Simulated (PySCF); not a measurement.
LiAt (charge +1, doublet)

| atom | x (Å) | y (Å) | z (Å) |
| --- | --- | --- | --- |
| Li | 0.0000 | 0.0000 | -2.7482 |
| At | 0.0000 | 0.0000 | 0.0918 |

Core potentials replace the inner electrons of At.

All numbers below come from PBE0/cc-pVDZ(-PP), non-relativistic Hamiltonian with scalar-relativistic core potentials where named, at a bond length of 2.840 Å (PySCF 2.14.0).

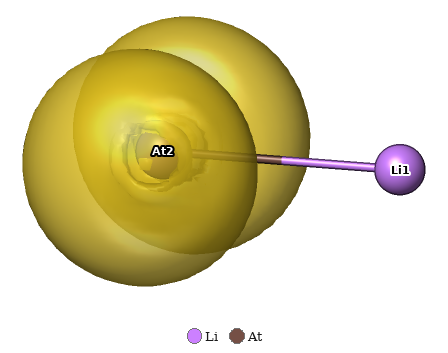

Figure 1. Isosurface of the spin density at +0.015 e/Å³ (yellow), seen from one side.

Q: Where is the unpaired spin?

A: The unpaired spin (1 electron) lies mostly on At2 (about 1.0), in electrons by Hirshfeld's partition.

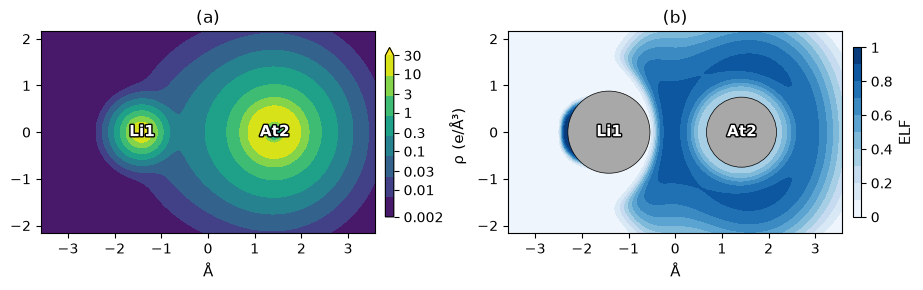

Figure 2. (a) electron density; (b) electron localisation function on a plane that holds the molecular axis. Grey discs cover the atomic cores in the ELF map.

Q: What do the fields say about this system?

A:
- The plane passes through Li and At nuclei.
- Li–At (2.84 Å): ρ is about 0.28 e/Å³ halfway; the ELF peaks at about 0.85 in the valence shell of At, 1.5 Å from its nucleus, and is about 0.85 at the midpoint.

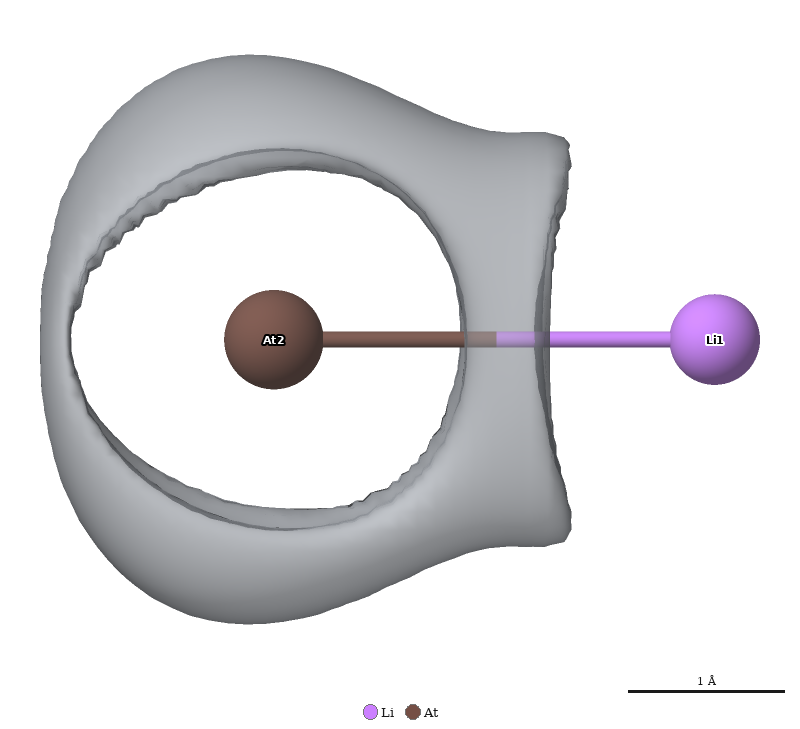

Figure 3. Isosurface of the electron localisation function at 0.75 (grey), seen from one side. Core shells and regions of very low density are left out.

Q: What do the ELF domains correspond to?

A: At this value the surface marks out one region wrapped around At (its valence shell).
